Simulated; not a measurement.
**Nudged elastic band of ZrH$_{3}$SOF$_{3}$ (part 2 of 2)**

Continued. System: ZrH$_{3}$SOF$_{3}$. Method: RHF/def2-SVP. It belongs to a series of runs on one base structure; here: band between the two ends.

Geometry of the input (Å):
```
Zr -0.0845  0.0257  0.0477
O  -0.5815  0.1328  1.8956
H  -0.9117  0.3527  2.7480
F  1.7702  0.4132  -0.2813
F  -0.9225  1.5434  -0.7534
F  -0.9380  -1.4072  -0.9142
S  1.4044  -2.5937  0.8703
H  0.3848  -3.2968  1.3692
H  1.9174  -2.2708  2.0596
```

## What the program printed, continued
```
NEB iter  35: max|band force component| = 2.464e-1 eV/Å  barrier→ = 1.0585 eV  barrier← = 1.1175 eV  CI = image 3  Δτ_max = 0.0678 Å  (274 SCF iters)
the calculation of the forces begins
reference -22283.09335690 eV, -818.8885768431 hartree; 33, 33 occupied and 87, 87 virtual orbitals, 1246 factors
1245 factors; integrals over basis functions are off by at most 1.4e-3 eV
mean field -22282.08885566 eV, -818.8516621032 hartree, gradient 1.2e-5 eV, S^2 0.000000; 1 other end points of the search recorded, 0 dependent functions left out
the calculation of the forces begins
reference -22282.08885566 eV, -818.8516621032 hartree; 33, 33 occupied and 87, 87 virtual orbitals, 1245 factors
NEB iter  36: max|band force component| = 4.076e-2 eV/Å  barrier→ = 1.0585 eV  barrier← = 1.1175 eV  CI = image 3  Δτ_max = 0.0000 Å  (722 SCF iters)
```

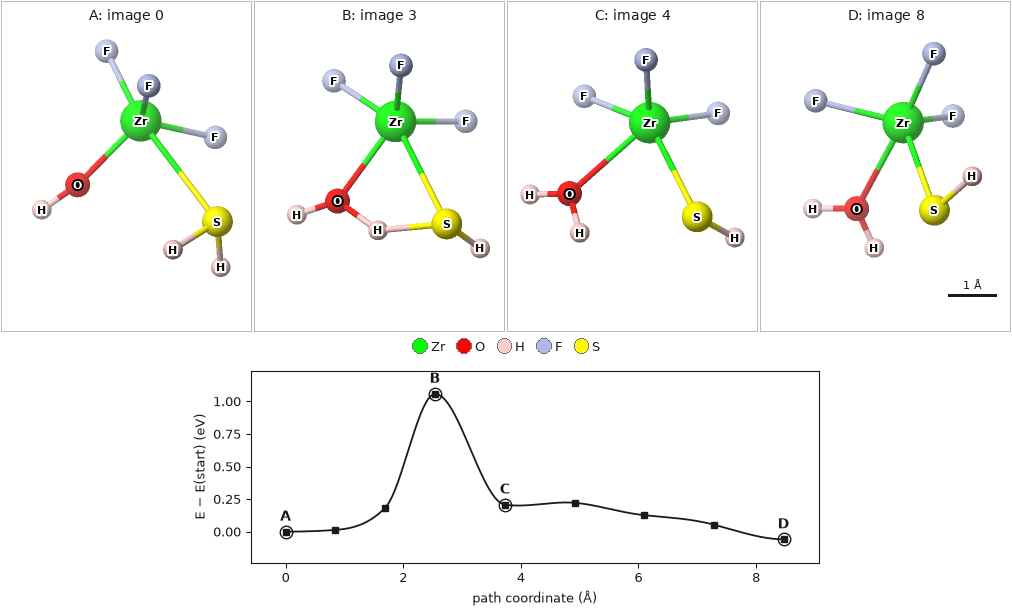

Figure 1. Images of the last band (counted from 0; ball-and-stick, seen at a tilt) above the energy along the path; the line is a cubic interpolation that uses the forces. The highest image is number 3, 1.058 eV above the start and 1.118 eV above the end (the climbing image); the end lies 0.059 eV below the start. A further maximum stands at image 5, 0.222 eV from the start, so the path isn't one elementary step. The path is 8.47 Å long. The band converged in 36 iterations.

```
Total energy: -22282.08885566 eV, -818.8516621032 hartree
Atom 0 at     0.149293    -0.255098    -0.062667 Å, force    -0.000306     0.000194     0.000080 eV/Å
Atom 1 at    -0.069146    -0.272898     2.025095 Å, force     0.000216     0.000172    -0.000207 eV/Å
Atom 2 at    -0.466147     0.242136     2.714899 Å, force    -0.000121    -0.000019     0.000008 eV/Å
Atom 3 at     1.767656     0.392736    -0.817686 Å, force     0.000073     0.000007    -0.000064 eV/Å
Atom 4 at    -0.960555     1.293071    -0.168516 Å, force     0.000119    -0.000235     0.000037 eV/Å
Atom 5 at    -0.837427    -1.470489    -1.145283 Å, force     0.000048     0.000064     0.000038 eV/Å
Atom 6 at     1.421074    -2.402213     1.275107 Å, force    -0.000044    -0.000113    -0.000035 eV/Å
Atom 7 at     0.448620    -3.302738     1.095584 Å, force     0.000093     0.000050    -0.000001 eV/Å
Atom 8 at     0.585131    -1.325108     2.125068 Å, force    -0.000079    -0.000120     0.000144 eV/Å
Dipole moment:    -0.267024    -0.049374     0.738082 e Å
this run last wrote the band of iteration 36 to [file]
```

## The last band as extended XYZ (Å, eV, eV/Å)
```
9
Properties=species:S:1:pos:R:3:forces:R:3 image=0 energy=-22283.14732
Zr   -0.0845    0.0257    0.0477    0.0067  -0.0061  -0.0235
O    -0.5815    0.1328    1.8956   -0.0053   0.0070   0.0140
H    -0.9117    0.3527    2.7480   -0.0010  -0.0060   0.0083
F     1.7702    0.4132   -0.2813   -0.0037  -0.0027   0.0027
F    -0.9225    1.5434   -0.7534    0.0008   0.0022  -0.0028
F    -0.9380   -1.4072   -0.9142   -0.0018   0.0035  -0.0031
S     1.4044   -2.5937    0.8703   -0.0114  -0.0048   0.0101
H     0.3848   -3.2968    1.3692    0.0116   0.0100  -0.0031
H     1.9174   -2.2708    2.0596    0.0041  -0.0031  -0.0028
9
Properties=species:S:1:pos:R:3:forces:R:3 image=1 energy=-22283.13352
Zr   -0.0531    0.0113    0.0364    0.0170   0.0197  -0.0064
O    -0.4150    0.1568    1.9173   -0.0029  -0.0091  -0.0419
H    -0.7087    0.4197    2.7703   -0.0143   0.0159   0.0421
F     1.7422    0.4687   -0.4700   -0.0298  -0.0037   0.0138
F    -1.0410    1.4664   -0.7050    0.0002   0.0082  -0.0284
F    -0.8811   -1.4814   -0.8585    0.0145   0.0099   0.0303
S     1.5156   -2.5077    1.0351   -0.0167  -0.0199  -0.0146
H     0.4808   -3.3494    0.9700    0.0144  -0.0042   0.0051
H     1.3988   -2.2850    2.3460    0.0177  -0.0168   0.0001
9
Properties=species:S:1:pos:R:3:forces:R:3 image=2 energy=-22282.96248
Zr    0.0297   -0.0779   -0.0016   -0.0695   0.0962   0.0261
O    -0.2207   -0.0599    1.9318   -0.0749   0.1356  -0.0492
H    -0.5699    0.3406    2.7093   -0.0468   0.0762  -0.0103
F     1.7523    0.4350   -0.6676   -0.0039  -0.0014   0.0710
F    -1.0494    1.4327   -0.4232   -0.0342   0.0803  -0.1527
F    -0.8317   -1.4769   -1.0001   -0.0080  -0.0065   0.0902
S     1.5006   -2.4820    1.2116    0.0338  -0.0537  -0.0319
H     0.5024   -3.3513    1.0345    0.0099  -0.0292  -0.0190
H     0.9252   -1.8608    2.2469    0.1936  -0.2976   0.0759
9
Properties=species:S:1:pos:R:3:forces:R:3 image=3 energy=-22282.08886
Zr    0.1493   -0.2551   -0.0627   -0.0003   0.0002   0.0001
O    -0.0691   -0.2729    2.0251    0.0002   0.0002  -0.0002
H    -0.4661    0.2421    2.7149   -0.0001   0.0000   0.0000
F     1.7677    0.3927   -0.8177    0.0001   0.0000  -0.0001
F    -0.9606    1.2931   -0.1685    0.0001  -0.0002   0.0000
F    -0.8374   -1.4705   -1.1453    0.0000   0.0001   0.0000
S     1.4211   -2.4022    1.2751    0.0000  -0.0001   0.0000
H     0.4486   -3.3027    1.0956    0.0001   0.0001   0.0000
H     0.5851   -1.3251    2.1251   -0.0001  -0.0001   0.0001
9
Properties=species:S:1:pos:R:3:forces:R:3 image=4 energy=-22282.93974
Zr    0.2471   -0.5039   -0.0999    0.0144  -0.0351  -0.0054
O     0.0788   -0.1203    2.1506    0.0212   0.0211   0.0222
H    -0.4657    0.5153    2.5995    0.0020   0.0398  -0.0174
F     1.7411    0.4068   -0.8332   -0.0022   0.0011  -0.0018
F    -1.0499    0.9160    0.1008   -0.0071  -0.0530   0.0443
F    -0.7320   -1.5290   -1.3667    0.0139  -0.0031  -0.0330
S     1.3724   -2.5325    1.0464   -0.0093  -0.0233  -0.0377
H     0.4530   -3.4444    0.7156   -0.0034  -0.0216  -0.0605
H     0.3937   -0.8087    2.7285   -0.0295   0.0743   0.0892
9
Properties=species:S:1:pos:R:3:forces:R:3 image=5 energy=-22282.92523
Zr    0.2989   -0.4832   -0.1207    0.0021   0.0004  -0.0003
O    -0.2550   -0.4100    2.1214   -0.0111  -0.0073   0.0017
H    -0.7072    0.3426    2.4866   -0.0070  -0.0051  -0.0052
F     1.6518    0.2452   -1.2364   -0.0013  -0.0067  -0.0130
F    -0.5944    1.1994    0.2433    0.0175   0.0101   0.0046
F    -1.0172   -1.4699   -1.0688   -0.0092   0.0032   0.0091
S     1.7483   -2.3567    0.8662    0.0105   0.0049  -0.0042
H     0.7446   -3.2407    0.9542    0.0063   0.0060   0.0071
H     0.1689   -0.9273    2.7959   -0.0077  -0.0056   0.0003
9
Properties=species:S:1:pos:R:3:forces:R:3 image=6 energy=-22283.02026
Zr    0.3460   -0.4541   -0.1401    0.0035   0.0020  -0.0008
O    -0.5460   -0.6250    2.0619   -0.0184  -0.0120  -0.0027
H    -0.8645    0.1942    2.4242   -0.0096  -0.0073  -0.0052
F     1.3550    0.0473   -1.6709   -0.0144  -0.0137  -0.0252
F    -0.0036    1.3427    0.4676    0.0394   0.0097   0.0129
F    -1.1932   -1.3501   -0.8075   -0.0097   0.0087   0.0142
S     1.9898   -2.1176    0.8369    0.0134   0.0128  -0.0001
H     1.0520   -3.0324    1.1233    0.0140   0.0110   0.0106
H    -0.0969   -1.1055    2.7462   -0.0182  -0.0112  -0.0035
9
Properties=species:S:1:pos:R:3:forces:R:3 image=7 energy=-22283.09336
Zr    0.3157   -0.4678   -0.0414   -0.0021  -0.0026   0.0121
O    -0.6317   -0.4772    2.1218   -0.0111   0.0196   0.0051
H    -0.9318    0.3126    2.5537   -0.0078   0.0170   0.0143
F     1.2249   -0.2424   -1.6999   -0.0104  -0.0380  -0.0027
F     0.1575    1.3844    0.4447    0.0246   0.0060  -0.0037
F    -1.2626   -1.3496   -0.6423   -0.0075   0.0028   0.0181
S     1.8795   -2.0461    1.1732   -0.0162   0.0042   0.0427
H     1.6701   -3.0887    0.3625    0.0681  -0.0085  -0.0887
H    -0.3832   -1.1258    2.7692   -0.0376  -0.0006   0.0030
9
Properties=species:S:1:pos:R:3:forces:R:3 image=8 energy=-22283.20639
Zr    0.2575   -0.5514   -0.0087   -0.0055   0.0017  -0.0057
O    -0.6666   -0.4572    2.1552   -0.0038  -0.0113  -0.0162
H    -0.7170    0.3716    2.6151    0.0036   0.0256   0.0101
F     1.1547   -0.5259   -1.6898   -0.0085   0.0019   0.0017
F     0.3417    1.3042    0.4917    0.0022  -0.0024  -0.0008
F    -1.4636   -1.2149   -0.5100    0.0081   0.0024  -0.0042
S     1.7187   -2.2146    1.1720    0.0105  -0.0107   0.0026
H     2.3714   -2.6559    0.0911    0.0014   0.0030   0.0003
H    -0.9584   -1.1565    2.7252   -0.0080  -0.0102   0.0124
```

## Results in brief

- outcome: converged
- highest image above the start: 1.058 eV
- highest image above the end: 1.117 eV
- wall time: 9.8 min (CPU time 18 min)
- peak memory: 0.28 GiB

## Remarks

Whether the highest image is a saddle point, and of what order, was not checked.

Hardware: 2 threads of Arm Neoverse V1. The host was shared with other jobs. The program was a development build.
